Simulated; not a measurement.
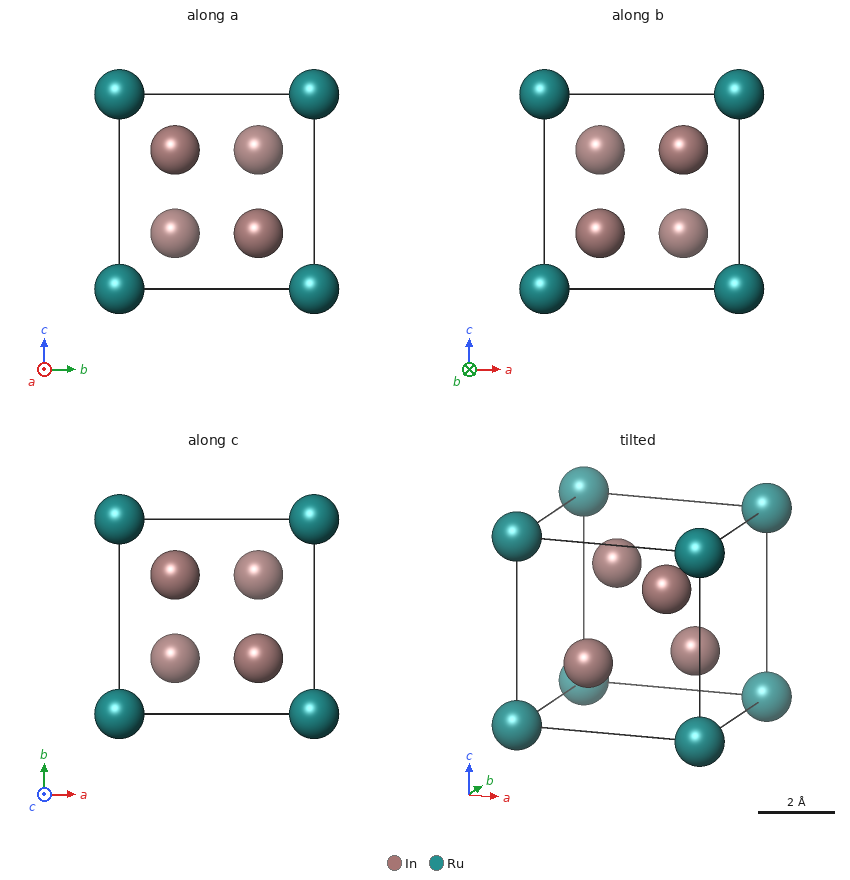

Spheres-only representation of a periodic structure, projected along the a axis, along the b axis, along the c axis and slightly off an axis. The wireframe shows the conventional unit cell.

Lattice parameters: a = 5.1875 Å, b = 5.1875 Å, c = 5.1875 Å, α = 90.000°, β = 90.000°, γ = 90.000°.

Q: Turn the picture into a CIF in P1 with every atom of the cell, with free fractional coordinates to two decimals.

A:
```cif
data_structure
_symmetry_space_group_name_H-M 'P 1'
_symmetry_Int_Tables_number 1
_cell_length_a 5.1875
_cell_length_b 5.1875
_cell_length_c 5.1875
_cell_angle_alpha 90.000
_cell_angle_beta 90.000
_cell_angle_gamma 90.000
_cell_volume 139.60
loop_
_atom_site_label
_atom_site_type_symbol
_atom_site_fract_x
_atom_site_fract_y
_atom_site_fract_z
_atom_site_occupancy
In1 In 0.29 0.29 0.29 1
In2 In 0.71 0.71 0.29 1
In3 In 0.29 0.71 0.71 1
In4 In 0.71 0.29 0.71 1
Ru1 Ru 0.00 0.00 0.00 1
```

The initial geometry was a structure type filled with these elements by a generator (whether the compound takes this form wasn't checked). Earlier steps of the study may have refined or changed the cell and positions. It was run through an electronic-structure code as a DFT input.

The PBE single point behind this (5 atoms in its input) took 22 s of wall time on one thread of Arm Neoverse V1, with a peak memory of 0.39 GiB. The command was `dft run input.yaml --threads 1 --pin off --max-ram 2560MiB --backend cpu --events-out ev --progress --plain --runs-dir out`. The host was shared, so the time is rough. The program was a development build.
